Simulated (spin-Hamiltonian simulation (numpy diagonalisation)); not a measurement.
# A boron centre at 9.4 and 130 GHz

Powder spectra of a spin-1/2 centre with a boron nucleus, simulated with one spin Hamiltonian at two microwave frequencies and drawn against g in place of the field. Parameters: spin S = 1/2; g = 2.0001, 2.0034 and 2.0079 along x, y and z; A⊥(¹¹B) = 160 MHz and A∥(¹¹B) = 241 MHz. The lines are 0.8 mT wide (peak to peak).

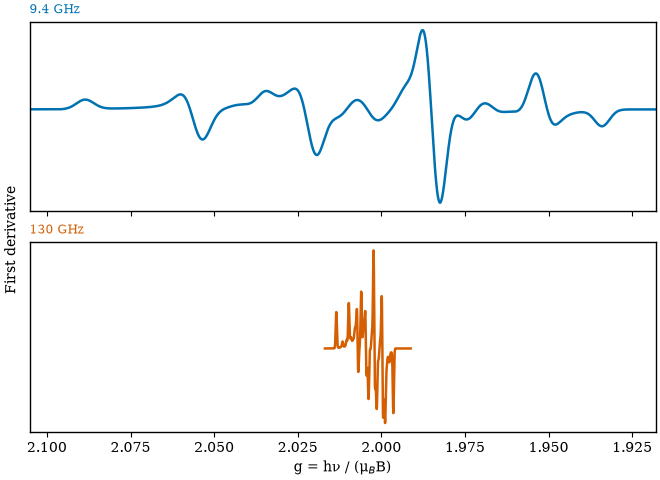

On this scale the two ends of the g tensor, 2.0079 and 2.0001, stay in place. In field they move apart in proportion to the frequency: 1.30 mT at 9.4 GHz and 18.0 mT at 130 GHz. The hyperfine splitting by ¹¹B is about the same in field at each frequency, so on the g scale it shrinks as the frequency grows. A fifth of natural boron is ¹⁰B, whose spin of 3 adds seven lines of its own.
